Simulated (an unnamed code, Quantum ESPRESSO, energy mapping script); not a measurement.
# Spin model of CrCuO2 in the delafossite structure from collinear orders

Wanted: the magnetic order of CrCuO2 in the delafossite structure, its couplings and an estimate of its ordering temperature, by PBE+U (3.15 eV).

Main program and level: unnamed code; PBE with U = 3.15 eV on Cr d, ortho-atomic projectors; plane waves, U on orthogonalised atomic orbitals unless named otherwise, collinear spin, no spin–orbit coupling.

### Step 1. The structure

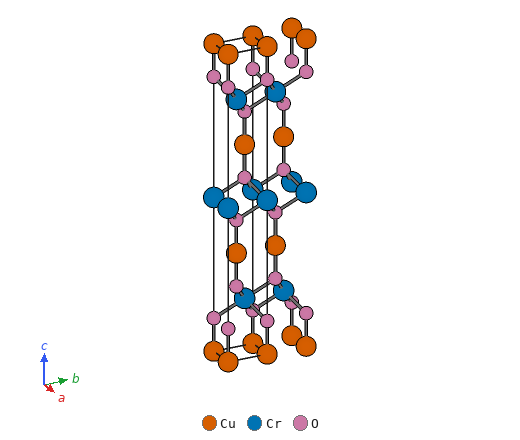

The starting structure, seen slightly off an axis (copper orange, chromium blue, oxygen pink). 1×2×1 cells are drawn. This picture shows the conventional cell, with its axes. Some periodic images of atoms are drawn too.

This cell was built for the study (delafossite prototype, lattice guessed from radii), not taken from an experiment; the compound need not form in this structure.

The cell was relaxed beforehand in the unnamed code under PBEsol with U = 3.68 eV on Cr d, ortho-atomic projectors, D3(BJ) dispersion, from parallel moments.

The U corrects the self-interaction that lets semilocal functionals spread d and f electrons too far. Its value here is typed, not computed.

### Step 2. A run to fix the orbital filling

A corrected shell can settle in several orbital fillings. One parallel run, with an occupation width a fifth wider than the orders use, therefore is to supply the occupation matrices. All orders start from them.

input.yaml reads:

```yaml
crystal:
  lattice:
    - [1.48403568, 0.856808399, 5.625516263]
    - [-1.48403568, 0.856808399, 5.625516263]
    - [0.0, -1.713616798, 5.625516263]
  atoms:
    - { symbol: Cu, position: [0.0, 0.0, 0.0] }
    - { symbol: Cr, position: [0.5, 0.5, 0.5], spin: 3.0 }
    - { symbol: O, position: [0.107677561, 0.107677561, 0.107677561] }
    - { symbol: O, position: [0.892322439, 0.892322439, 0.892322439] }
magnetization:
  spin_polarized: true
kpoints:
  mp_grid: { grid: [8, 8, 8] }
hamiltonian:
  xc: pbe
  hubbard:
    sites: [{ species: Cr, l: d, u_eff: 3.15 }]
    projectors: ortho-atomic
scf:
  occupations: { method: fermi_dirac, width: 0.06 }
output:
  eigenvalues: true
```

Run with:

```console
> dft run input.yaml --threads 8 --pin off --max-ram 14336MiB --backend cpu --events-out ev --progress --plain --runs-dir out
```

Numbers of over 12 decimals in the logs are rounded to 6 here.

The program printed:

```text
basis.fft_grid_basis auto: the FFT boxes are laid along the combinations [[1, 0, -1], [0, 1, -1], [0, 0, 1]] of the cell's own vectors, 2.968, 2.968 and 5.881 Å long. The dense box has 20×20×40 points. Along the cell's own vectors, as sized, it would have 40×40×40, 4.00 times as many. Of the 12 symmetry operations that the crystal satisfies within crystal.symmetry.tolerance (time reversal apart; of a slab, those that [...]
Engine: dft, aarch64-unknown-linux-gnu
Pseudopotentials: kind: paw
Pseudopotential: Cu, paw, valence charge 19, recommended cutoff 420 eV (normal), Cu.paw
Pseudopotential: Cr, paw, valence charge 14, recommended cutoff 420 eV (normal), Cr.paw
Pseudopotential: O, paw, valence charge 6, recommended cutoff 420 eV (normal), O.paw
Functional definition: PBE
  parameter kappa = 0.804
  parameter beta = 0.066725
  exchange = pbe_x(kappa = kappa, mu = beta*pi^2/3)
  correlation = pbe_c(beta = beta)
Crystal: 4 atoms, lattice volume = 42.918 Å³
Basis set: ecut = 420 eV, 811 PW (Γ), FFT grids on a1−a3, a2−a3, a3
Bands: 29, of which v1, the nominal top of the filled ones, is band 23 counted from 1 (22 counted from 0)
Symmetry: 12 space group operations
Space group: R-3m (ITA 166), of the structure as read, at distance tolerance 3.5e-5 Å
Magnetic group: BNS 166.97 (UNI 1327), of the structure as read, at distance tolerance 3.5e-5 Å
k-points: 65 of 512
Non-local potential: Cu, projectors of the file, l = 0: 3, l = 1: 2, l = 2: 3, l = 3: 1
Non-local potential: Cr, projectors of the file, l = 0: 3, l = 1: 2, l = 2: 3, l = 3: 1
Non-local potential: O, projectors of the file, l = 0: 2, l = 1: 2, l = 2: 1
PAW form: soft (Blöchl's): semilocal exchange-correlation on the pseudo side does not see the compensation charge
PAW one-centre angular grid: Cu, 590 points (default); XC on 64 Gauss nodes
PAW one-centre angular grid: Cr, 590 points (default); XC on 64 Gauss nodes
PAW one-centre angular grid: O, 110 points (default); XC on 64 Gauss nodes
Initial density: superposition of atomic densities (chi_scale 0.1, normalization cell, long waves kept (reshape's long-wave potential 0.30 eV rms))
Starting moments: Σ|m| = 3 μB on 1 of 4 sites
Initial wavefunctions: pseudopotential atomic-orbital guess
Functional: x = pbe(κ = 0.804, μ = 0.219515), c = pbe(β = 0.066725)
iter 1 solved again at ethr=2.49e-3 eV; its pass at ethr=3.10e-3 eV (dr2=1.12e0 eV) is discarded
SCF iter   1: F=—  HF=-11135.270432 eV  |F-HF|=—  |Δ(HF+E_count)|=         —  Δρ=4.33e-2 (↑4.33e-2 ↓3.33e-2)  dr2=1.12e0  dr2_m=2.64e-1  M=3.000 μB ∫|m|=3.340 μB  β_m=1.00  ethr=2.49e-3  ⟨swp⟩=1.0  Hψ=17505  notcnv=0
[...]
SCF iter  17: F=—  HF=-11136.708941 eV  |F-HF|=—  |Δ(HF+E_count)|=   3.26e-4  Δρ=8.37e-4 (↑8.37e-4 ↓8.22e-4)  dr2=7.51e-4  dr2_m=1.98e-6  M=3.000 μB ∫|m|=3.168 μB  β_m=0.52  ethr=3.25e-8  ⟨swp⟩=3.0  Hψ=7713  notcnv=0  defer=105
SCF iter  18: F=—  HF=-11136.708778 eV  |F-HF|=—  |Δ(HF+E_count)|=   1.63e-4  Δρ=1.25e-4 (↑1.25e-4 ↓1.04e-4)  dr2=6.44e-6  dr2_m=3.00e-6  M=3.000 μB ∫|m|=3.168 μB  β_m=0.66  ethr=3.25e-8  ⟨swp⟩=3.0  Hψ=7181  notcnv=0  defer=105
SCF iter  19: F=—  HF=-11136.708784 eV  |F-HF|=—  |Δ(HF+E_count)|=   5.86e-6  Δρ=4.41e-5 (↑1.10e-5 ↓4.41e-5)  dr2=9.82e-7  dr2_m=1.36e-7  M=3.000 μB ∫|m|=3.167 μB  β_m=0.59  ethr=1.43e-8  ⟨swp⟩=2.0  Hψ=5074  notcnv=0  defer=105
SCF iter  20: F=—  HF=-11136.708784 eV  |F-HF|=—  |Δ(HF+E_count)|=   1.23e-7  Δρ=1.59e-5 (↑1.59e-5 ↓2.70e-6)  dr2=1.54e-7  dr2_m=2.79e-8  M=3.000 μB ∫|m|=3.167 μB  β_m=0.55  ethr=2.18e-9  ⟨swp⟩=2.0  Hψ=5496  notcnv=0  defer=105
SCF iter  21: F=-11136.708784 eV  HF=-11136.708784 eV  |F-HF|=9.75e-10  |Δ(HF+E_count)|=   2.48e-8  Δρ=5.66e-6 (↑5.66e-6 ↓3.29e-6)  dr2=4.68e-9  dr2_m=7.30e-9  M=3.000 μB ∫|m|=3.167 μB  ethr=2.22e-10  ⟨swp⟩=4.6  Hψ=8621  notcnv=0
SCF 1 converged in 21 iterations: F = -11136.708784 eV  dr2 = 4.68e-9
[...]
SCF converged after 21 iterations
Magnetization: 3.0000 μB (24.0000 up, 21.0000 down)
Absolute magnetization: 3.1681 μB (∫|ρ↑−ρ↓|, with the PAW one-centre terms)
Spin contamination: 0.0308 ħ² per cell (⟨S²⟩ above its minimum at these occupations)
Per-site moments (μB) at R_I (Å): [(-0.00702119, 0.749606), (2.467241, 0.817496), (-0.025799, 0.749606), (-0.025799, 0.749606)]
Free energy (F): -11136.708784 eV
Harris-Foulkes:  -11136.708784 eV  (|F-HF|=9.75e-10)
Internal energy: -11136.708783 eV  (E = F + TS)
E sigma→0 (E₀):  -11136.708784 eV
Entropy (-TS):   -0.000000 eV (-0.000 meV/atom)
Fermi energy:    12.730318 eV
--- Per-component energies (eV) ---
  E_band       = -663.003168
  E_kinetic    = 992.096375
  E_local      = -6859.772256  (includes V_loc(G=0)·N_el)
  E_nonlocal   = 571.068448
  E_hartree    = 2941.613765
  E_xc         = -374.751166
  E_vxc        = -479.299259  (∫ρ·V_xc dr)
  E_hubbard    = 1.689003  (on-site DFT+U / exact-exchange correction)
  E_vhub       = -3.488057  (the Hubbard potential's part of the band-sum identity)
  E_paw        = -3177.674608  (= ΣΔE_a)
  E_vpaw       = -766.839727  (= ΣTr[D̂ρ^β])
  E_aug_tail   = 0.005594  (compensation charges beyond the density's cutoff)
  E_ewald      = -5230.983939
  E_smearing   = -0.000000  (= −TS)
  E_closure    = -0.000000  (closes the sum)
  Σ components = -11136.708784   (vs F -11136.708784, Δ=0.00e0)
--- Band table (eV; the first three rows and the last of 130) ---
  k-point 0 ↑: bands = [... 19 lower, 10.1100, 10.1255, 10.1255, 10.5188, 10.5188, 14.5162, 15.2215, 15.2215, ... 2 higher]
  k-point 1 ↑: bands = [... 19 lower, 10.0578, 10.1779, 10.2129, 10.5574, 10.7077, 14.6556, 14.9256, 15.1384, ... 2 higher]
  k-point 2 ↑: bands = [... 19 lower, 10.0324, 10.4275, 10.4522, 10.7121, 10.9678, 14.3384, 14.9970, 15.1276, ... 2 higher]
  k-point 64 ↓: bands = [... 19 lower, 11.1666, 11.1666, 15.0168, 15.0168, 15.7062, 15.7250, 16.6475, 16.6475, ... 2 higher]
Occupation matrices written to <dir>
```

Run time: 2.7 s. Hardware: 8 threads of Arm Neoverse V2, shared host; peak memory 0.47 GiB.

Read from the output:

```yaml
final_state: ferromagnetic
electrons_in_the_corrected_shells: 4.359 e
largest_moment: 2.467 μB
```

### Step 3. Parallel start in cell A (8 atoms)

The parallel order is the zero of energy for this cell and mesh.

input.yaml reads:

```yaml
crystal:
  lattice:
    - [-1.48403568, 2.570425197, 0.0]
    - [-4.45210704, -2.570425197, 0.0]
    - [1.48403568, 0.856808399, 5.625516263]
  atoms:
    - { symbol: Cu, position: [0.5, 0.5, 0.0] }
    - { symbol: Cu, position: [0.0, 0.0, 0.0] }
    - { symbol: Cr, position: [0.5, 0.0, 0.5], spin: 3.0 }
    - { symbol: Cr, position: [0.0, 0.5, 0.5], spin: 3.0 }
    - { symbol: O, position: [0.5, 0.607677561, 0.323032683] }
    - { symbol: O, position: [0.0, 0.107677561, 0.323032683] }
    - { symbol: O, position: [0.5, 0.392322439, 0.676967317] }
    - { symbol: O, position: [0.0, 0.892322439, 0.676967317] }
magnetization:
  spin_polarized: true
kpoints:
  mp_grid: { grid: [7, 4, 4] }
hamiltonian:
  xc: pbe
  hubbard:
    sites:
      - { species: Cr, l: d, u_eff: 3.15 }
      - { site: 2, l: d, u_eff: 3.15, starting_ns: [{ spin: up, occupation_matrix: cr2_major }, { spin: down, occupation_matrix: cr2_minor }] }
      - { site: 3, l: d, u_eff: 3.15, starting_ns: [{ spin: up, occupation_matrix: cr2_major }, { spin: down, occupation_matrix: cr2_minor }] }
    projectors: ortho-atomic
    occupation_matrices:
      cr2_major:
        matrix:
          - [0.988, 0.0, 0.0, 0.0, 0.0]
          - [0.0, 0.583, 0.0, 0.0, -0.312]
          - [0.0, 0.0, 0.583, -0.312, 0.0]
          - [0.0, 0.0, -0.312, 0.745, 0.0]
          - [0.0, -0.312, 0.0, 0.0, 0.745]
      cr2_minor:
        matrix:
          - [0.071, 0.0, 0.0, 0.0, 0.0]
          - [0.0, 0.175, 0.0, 0.0, 0.074]
          - [0.0, 0.0, 0.175, 0.074, 0.0]
          - [0.0, 0.0, 0.074, 0.147, 0.0]
          - [0.0, 0.074, 0.0, 0.0, 0.147]
scf:
  occupations: { method: fermi_dirac, width: 0.05 }
output:
  eigenvalues: true
```

The program printed:

```text
[...]
Crystal: 8 atoms, lattice volume = 85.836 Å³
Basis set: ecut = 420 eV, 1647 PW (Γ)
Bands: 58, of which v1, the nominal top of the filled ones, is band 45 counted from 1 (44 counted from 0)
Symmetry: 8 space group operations
[...]
k-points: 40 of 112
[...]
Starting moments: Σ|m| = 6 μB on 2 of 8 sites
[...]
SCF iter   1: F=—  HF=-22272.324196 eV  |F-HF|=—  |Δ(HF+E_count)|=         —  Δρ=5.33e-2 (↑5.33e-2 ↓3.38e-2)  dr2=3.78e0  dr2_m=6.40e-1  M=6.000 μB ∫|m|=6.245 μB  β_m=1.00  ethr=3.10e-3  ⟨swp⟩=5.7  Hψ=14508  notcnv=0  defer=2
[...]
spin=Collinear: Resta preconditioning applied to the charge; magnetization (m = ρ↑ − ρ↓) channel mixes plain (no charge-response kernel on spin).
SCF iter   2: F=—  HF=-22273.032189 eV  |F-HF|=—  |Δ(HF+E_count)|=   7.08e-1  Δρ=2.29e-2 (↑2.29e-2 ↓2.26e-2)  dr2=1.08e0  dr2_m=8.63e-3  M=6.000 μB ∫|m|=6.357 μB  β_m=1.00  ethr=3.10e-3  ⟨swp⟩=2.5  Hψ=9025  notcnv=0  defer=462
[...]
SCF iter  13: F=-22273.417556 eV  HF=-22273.417556 eV  |F-HF|=3.38e-8  |Δ(HF+E_count)|=   1.29e-7  Δρ=9.35e-6 (↑9.35e-6 ↓7.71e-6)  dr2=7.07e-8  dr2_m=2.12e-8  M=6.000 μB ∫|m|=6.334 μB  ethr=1.11e-10  ⟨swp⟩=7.2  Hψ=16427  notcnv=0
SCF 1 converged in 13 iterations: F = -22273.417556 eV  dr2 = 7.07e-8
[...]
SCF converged after 13 iterations
Magnetization: 6.0000 μB (48.0000 up, 42.0000 down)
Absolute magnetization: 6.3358 μB (∫|ρ↑−ρ↓|, with the PAW one-centre terms)
[...]
Per-site moments (μB) at R_I (Å): [(-0.00704768, 0.749606), (-0.00704768, 0.749606), (2.467220, 0.817496), (2.467220, 0.817496), (-0.025787, 0.749606), (-0.025787, 0.749606), (-0.025787, 0.749606), (-0.025787, 0.749606)]
Free energy (F): -22273.417556 eV
[...]
Internal energy: -22273.417556 eV  (E = F + TS)
E sigma→0 (E₀):  -22273.417556 eV
Fermi energy:    12.725518 eV
[...]
--- Specified on-site occupations, and those of the state reported ---
  electrons in the specified blocks: 8.7180 specified, 8.7188 found
  site 2 (l=d) ↑: largest change of an orbital's occupation 0.0007; electrons 3.6440 specified, 3.6431 found; spectral distance 0.0010
[...]
site 2 (l=d) ↓: largest change of an orbital's occupation 0.0005; electrons 0.7150 specified, 0.7163 found; spectral distance 0.0007
[...]
--- Band table (eV; the first three rows and the last of 80) ---
  k-point 0 ↑: bands = [... 41 lower, 10.1255, 10.4970, 10.5187, 10.5187, 10.7518, 10.8127, 11.8226, 14.4944, ... 9 higher]
  k-point 1 ↑: bands = [... 41 lower, 10.5104, 10.6640, 10.7478, 10.7518, 10.8910, 10.8910, 11.7737, 14.5076, ... 9 higher]
  k-point 2 ↑: bands = [... 41 lower, 10.6292, 10.6772, 10.7517, 10.8307, 11.1902, 11.1902, 11.7193, 14.4875, ... 9 higher]
  k-point 39 ↓: bands = [... 41 lower, 11.4888, 14.5821, 14.5821, 15.0243, 15.0243, 15.9098, 15.9098, 15.9777, ... 9 higher]
Occupation matrices written to <dir>
```

Wall time 4.4 s (8 threads); peak memory 0.75 GiB.

Spin moment in the sphere by atom:

```csv
atom,spin moment in the sphere (μB)
Cu1,-0.01
Cu2,-0.01
Cr3,2.47
Cr4,2.47
O5,-0.03
O6,-0.03
O7,-0.03
O8,-0.03
```

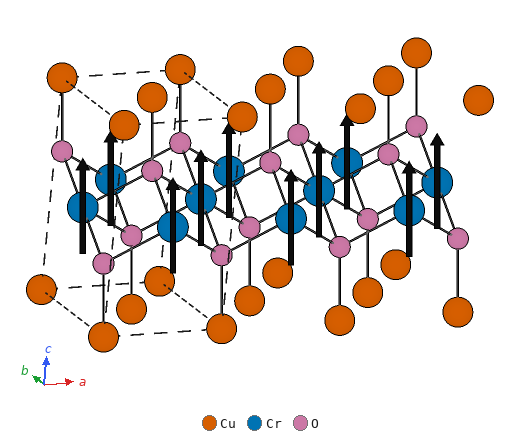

Spin moment in the sphere as arrows, the longest 2.47 μB. Up and down stand for the sign. Arrows give size and sign along the axis of quantisation, drawn up and down the page. Bonds to atoms that aren't drawn are left out. 3×1×1 cells are drawn. Some periodic images of atoms are drawn too.

The run ends ferromagnetic.

### Step 4. Run 2 (compensated +−; cell A, 8 atoms)

This order reverses 4 of the 6 neighbours at 2.97 Å, 4 of the 6 neighbours at 5.14 Å and 4 of the 6 neighbours at 5.88 Å, counted for an average magnetic atom.

input.yaml, as its differences from that of step 3:

```diff
@@ -9,3 +9,3 @@
     - { symbol: Cr, position: [0.5, 0.0, 0.5], spin: 3.0 }
-    - { symbol: Cr, position: [0.0, 0.5, 0.5], spin: 3.0 }
+    - { symbol: Cr, position: [0.0, 0.5, 0.5], spin: -3.0 }
     - { symbol: O, position: [0.5, 0.607677561, 0.323032683] }
@@ -24,3 +24,3 @@
       - { site: 2, l: d, u_eff: 3.15, starting_ns: [{ spin: up, occupation_matrix: cr2_major }, { spin: down, occupation_matrix: cr2_minor }] }
-      - { site: 3, l: d, u_eff: 3.15, starting_ns: [{ spin: up, occupation_matrix: cr2_major }, { spin: down, occupation_matrix: cr2_minor }] }
+      - { site: 3, l: d, u_eff: 3.15, starting_ns: [{ spin: up, occupation_matrix: cr2_minor }, { spin: down, occupation_matrix: cr2_major }] }
     projectors: ortho-atomic
```

The program printed:

```text
[...]
Crystal: 8 atoms, lattice volume = 85.836 Å³
Basis set: ecut = 420 eV, 1647 PW (Γ)
Bands: 58, of which v1, the nominal top of the filled ones, is band 45 counted from 1 (44 counted from 0)
Symmetry: 4 space group operations
[...]
k-points: 40 of 112
[...]
Starting moments: Σ|m| = 6 μB on 2 of 8 sites
Starting magnetic order: antiferromagnet; a translation exchanges its spin sublattices: spin-degenerate at every k-point
[...]
SCF iter   1: F=—  HF=-22272.346595 eV  |F-HF|=—  |Δ(HF+E_count)|=         —  Δρ=4.60e-2 (↑4.60e-2 ↓4.60e-2)  dr2=4.09e0  dr2_m=6.96e-1  M=0.000 μB ∫|m|=6.114 μB  β_m=0.30  ethr=3.10e-3  ⟨swp⟩=5.0  Hψ=7018  notcnv=0  defer=34
[...]
SCF iter  15: F=-22273.419061 eV  HF=-22273.419061 eV  |F-HF|=2.19e-9  |Δ(HF+E_count)|=   9.33e-9  Δρ=2.09e-6 (↑2.09e-6 ↓2.09e-6)  dr2=9.74e-9  dr2_m=5.83e-10  M=0.000 μB ∫|m|=6.257 μB  ethr=1.11e-10  ⟨swp⟩=2.3  Hψ=4536  notcnv=0
SCF 1 converged in 15 iterations: F = -22273.419061 eV  dr2 = 9.74e-9
[...]
SCF converged after 15 iterations
Magnetization: 0.0000 μB (45.0000 up, 45.0000 down)
Absolute magnetization: 6.2754 μB (∫|ρ↑−ρ↓|, with the PAW one-centre terms)
[...]
Per-site moments (μB) at R_I (Å): [(0.013063, 0.749606), (-0.013063, 0.749606), (2.436242, 0.817496), (-2.436242, 0.817496), (0.00946373, 0.749606), (-0.00946373, 0.749606), (0.00946373, 0.749606), (-0.00946373, 0.749606)]
Free energy (F): -22273.419061 eV
[...]
Internal energy: -22273.419061 eV  (E = F + TS)
E sigma→0 (E₀):  -22273.419061 eV
Fermi energy:    12.786725 eV
[...]
--- Specified on-site occupations, and those of the state reported ---
  electrons in the specified blocks: 8.7180 specified, 8.7183 found
[...]
--- Band table (eV; the first three rows and the last of 80) ---
  k-point 0 ↑: bands = [... 41 lower, 10.6777, 10.7151, 10.7643, 11.6873, 14.2227, 14.6760, 14.7572, 15.0427, ... 9 higher]
  k-point 1 ↑: bands = [... 41 lower, 10.7641, 10.9179, 10.9233, 11.7062, 14.5048, 14.6932, 14.6983, 14.9576, ... 9 higher]
  k-point 2 ↑: bands = [... 41 lower, 10.8418, 11.1865, 11.1884, 11.7339, 14.3758, 14.6205, 14.7168, 15.4765, ... 9 higher]
  k-point 39 ↓: bands = [... 41 lower, 10.7362, 10.7795, 11.6618, 11.6821, 14.1739, 14.5995, 14.9257, 15.0501, ... 9 higher]
Occupation matrices written to <dir>
```

Wall time 2.8 s (8 threads); peak memory 0.74 GiB.

Spin moment in the sphere by atom:

```csv
atom,spin moment in the sphere (μB)
Cu1,0.01
Cu2,-0.01
Cr3,2.44
Cr4,-2.44
O5,0.01
O6,-0.01
O7,0.01
O8,-0.01
```

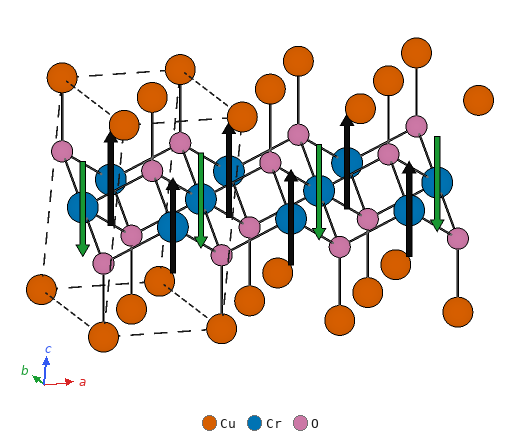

Spin moment in the sphere as arrows, the longest 2.44 μB. Up and down stand for the sign. Arrows give size and sign along the axis of quantisation, drawn up and down the page. The two directions have two colours. Bonds to atoms that aren't drawn are left out. 3×1×1 cells are drawn. Some periodic images of atoms are drawn too.

The run ends antiferromagnetic, 0.75 meV a magnetic atom below the parallel order of its cell.

### Step 5. Run 3 (parallel; cell B, 12 atoms)

A new cell needs its own zero of energy.

input.yaml reads:

```yaml
crystal:
  lattice:
    - [-2.96807136, 0.0, 0.0]
    - [0.0, -3.427233596, -5.625516263]
    - [1.48403568, -4.284041995, 5.625516263]
  atoms:
    - { symbol: Cu, position: [0.333333333, 0.666666667, 0.666666667] }
    - { symbol: Cu, position: [0.666666667, 0.333333333, 0.333333333] }
    - { symbol: Cu, position: [0.0, 0.0, 0.0] }
    - { symbol: Cr, position: [0.666666667, 0.833333333, 0.333333333], spin: 3.0 }
    - { symbol: Cr, position: [0.0, 0.5, 0.0], spin: 3.0 }
    - { symbol: Cr, position: [0.333333333, 0.166666667, 0.666666667], spin: 3.0 }
    - { symbol: O, position: [0.405118374, 0.487204065, 0.810236748] }
    - { symbol: O, position: [0.738451707, 0.153870732, 0.476903415] }
    - { symbol: O, position: [0.071785041, 0.820537398, 0.143570081] }
    - { symbol: O, position: [0.928214959, 0.179462602, 0.856429919] }
    - { symbol: O, position: [0.261548293, 0.846129268, 0.523096585] }
    - { symbol: O, position: [0.594881626, 0.512795935, 0.189763252] }
magnetization:
  spin_polarized: true
kpoints:
  mp_grid: { grid: [7, 4, 7] }
hamiltonian:
  xc: pbe
  hubbard:
    sites:
      - { species: Cr, l: d, u_eff: 3.15 }
      - { site: 3, l: d, u_eff: 3.15, starting_ns: [{ spin: up, occupation_matrix: cr2_major }, { spin: down, occupation_matrix: cr2_minor }] }
      - { site: 4, l: d, u_eff: 3.15, starting_ns: [{ spin: up, occupation_matrix: cr2_major }, { spin: down, occupation_matrix: cr2_minor }] }
      - { site: 5, l: d, u_eff: 3.15, starting_ns: [{ spin: up, occupation_matrix: cr2_major }, { spin: down, occupation_matrix: cr2_minor }] }
    projectors: ortho-atomic
    occupation_matrices:
      cr2_major:
        matrix:
          - [0.988, 0.0, 0.0, 0.0, 0.0]
          - [0.0, 0.583, 0.0, 0.0, -0.312]
          - [0.0, 0.0, 0.583, -0.312, 0.0]
          - [0.0, 0.0, -0.312, 0.745, 0.0]
          - [0.0, -0.312, 0.0, 0.0, 0.745]
      cr2_minor:
        matrix:
          - [0.071, 0.0, 0.0, 0.0, 0.0]
          - [0.0, 0.175, 0.0, 0.0, 0.074]
          - [0.0, 0.0, 0.175, 0.074, 0.0]
          - [0.0, 0.0, 0.074, 0.147, 0.0]
          - [0.0, 0.074, 0.0, 0.0, 0.147]
scf:
  occupations: { method: fermi_dirac, width: 0.05 }
output:
  eigenvalues: true
```

The program printed:

```text
[...]
Crystal: 12 atoms, lattice volume = 128.755 Å³
Basis set: ecut = 420 eV, 2479 PW (Γ)
Bands: 87, of which v1, the nominal top of the filled ones, is band 68 counted from 1 (67 counted from 0)
Symmetry: 12 space group operations
[...]
k-points: 60 of 196
[...]
Starting moments: Σ|m| = 9 μB on 3 of 12 sites
[...]
k-point 1 ↑: bands = [... 64 lower, 10.5173, 10.6129, 10.6578, 10.6865, 10.7751, 10.8312, 11.2075, 11.2840, ... 15 higher]
  k-point 2 ↑: bands = [... 64 lower, 10.5174, 10.6224, 10.6258, 10.7206, 10.7999, 10.8257, 11.2696, 11.6341, ... 15 higher]
  k-point 59 ↓: bands = [... 64 lower, 14.1641, 15.1903, 15.3913, 15.4149, 15.5310, 15.7701, 15.8895, 15.8897, ... 15 higher]
Occupation matrices written to <dir>
[key lines of the parts left out:]
SCF converged after 14 iterations
Magnetization: 9.0000 μB (72.0000 up, 63.0000 down)
Free energy (F): -33410.125977 eV
Fermi energy:    12.700254 eV
```

The job ended after 17 s (8 threads; peak memory 1.6 GiB; 2.2 min of CPU time).

The run ends ferromagnetic. For each magnetic atom its energy differs from the parallel run of the first cell by 0.12 meV, an error that one common reference would have brought in.

[end of part 1 of 2]

[Logs and program files are shortened in this print: banners, set-up blocks, solver, clock and traceback lines can be left out without a mark of their own.]

[Logs are printed without paths, hosts, clocks, repeated set-up lines and the standing remarks that a program may print on its own settings, such as how far it seeks lower states.]

[Hosts, paths, dates, database ids (printed as entryN), source tags and the programs' standing remarks are cut or masked in the printed files.]

[Where a cell is said to come from a database of computed structures, the database is the Materials Project.]

[This study's Quantum ESPRESSO runs used version 7.5.]
